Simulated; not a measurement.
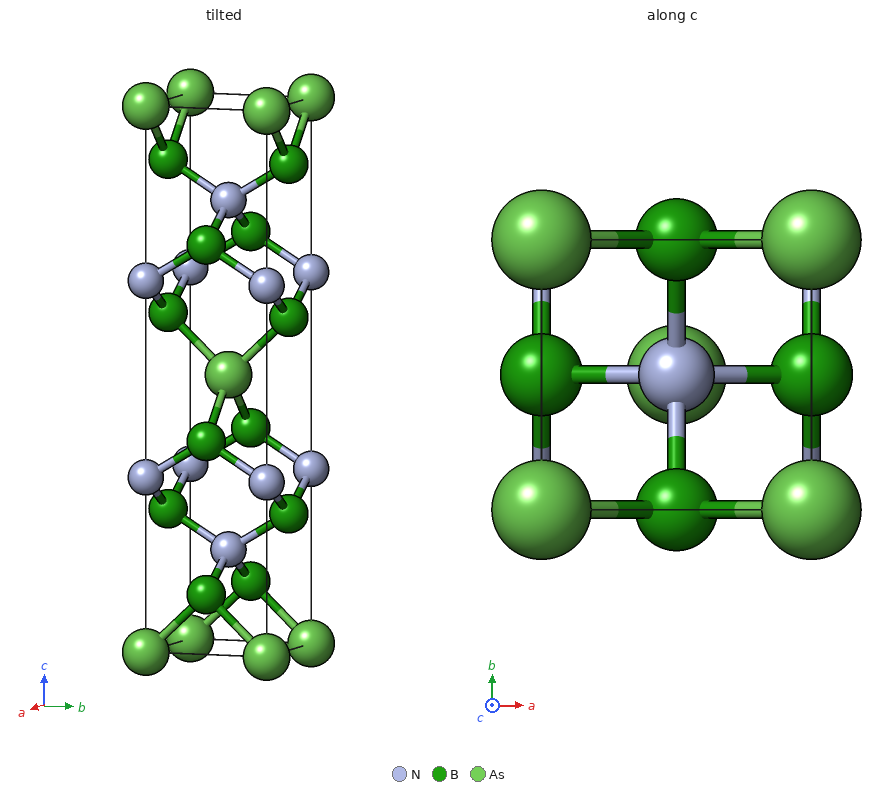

Structure drawing (ball-and-stick), viewed slightly off an axis and along the c axis. The conventional unit cell is outlined; an atom on or near a face, edge or corner is repeated at each equivalent position.

B₃AsN₂, space group I-4m2 (No. 119), a = 2.842 Å, b = 2.842 Å, c = 12.134 Å, α = 90.00°, β = 90.00°, γ = 90.00°. Provenance: a structure type filled with these elements by a generator (whether the compound takes this form wasn't checked). Earlier steps of the study, as a rule a relaxation of our own, may have changed the cell and positions, so they can lie some per cent off the listed ones. It went into a calculation with the program.

This one geometry was computed with an electronic-structure code (DFT, plane waves, PAW) at five levels of theory: HSE06, PBE0, PBE with spin-orbit coupling, PBE and r2SCAN. It was relaxed beforehand with r2SCAN.

**Which level gives the highest pressure at this volume, and what does that say about its equilibrium volume?**

Highest: PBE with spin-orbit coupling (3.1 GPa) and PBE (3.1 GPa), which points to the largest equilibrium volume. Lowest, with the smallest volume: HSE06 (-3.0 GPa) and PBE0 (-2.9 GPa). Levels within 0.5 GPa of each other can't be told apart.

**How does the band gap change with the level of theory?**

PBE with spin-orbit coupling: a gap of 0.88 eV, indirect; PBE: a gap of 0.88 eV, indirect; r2SCAN: a gap of 1.19 eV, indirect; HSE06: a gap of 1.70 eV, indirect; PBE0: a gap of 2.43 eV, indirect.

**Collect the results in a table.**

| level | cutoff (eV) | k-mesh of the run's cell | gap (eV) | pressure (GPa) |
| --- | --- | --- | --- | --- |
| HSE06 | 420 | 8×8×8 | 1.70 | -3.0 |
| PBE0 | 420 | 8×8×8 | 2.43 | -2.9 |
| PBE with spin-orbit coupling | 420 | 12×12×12 | 0.88 | 3.1 |
| PBE | 420 | 12×12×12 | 0.88 | 3.1 |
| r2SCAN | 500 | 12×12×12 | 1.19 | 0.0 |

Gaps are taken on the k-mesh, the band path or extra points of each run.

Time and hardware: 5 timed runs behind this (inputs of 6 atoms) took 10 s to 7.1 min of wall time each (median 31 s), on 4 threads of AMD EPYC 7R43 (Zen 3). Among them: PBE band structure, 10 s; r2SCAN single point, 21 s; PBE0 single point, 4.1 min; HSE06 single point, 7.1 min. Launch command: `dft run input.yaml --threads 4 --pin off --max-ram 6451MiB --backend cpu --events-out ev --progress --plain --runs-dir out`. This isn't a like-for-like benchmark. The hosts were shared with other jobs. The program was a development build.
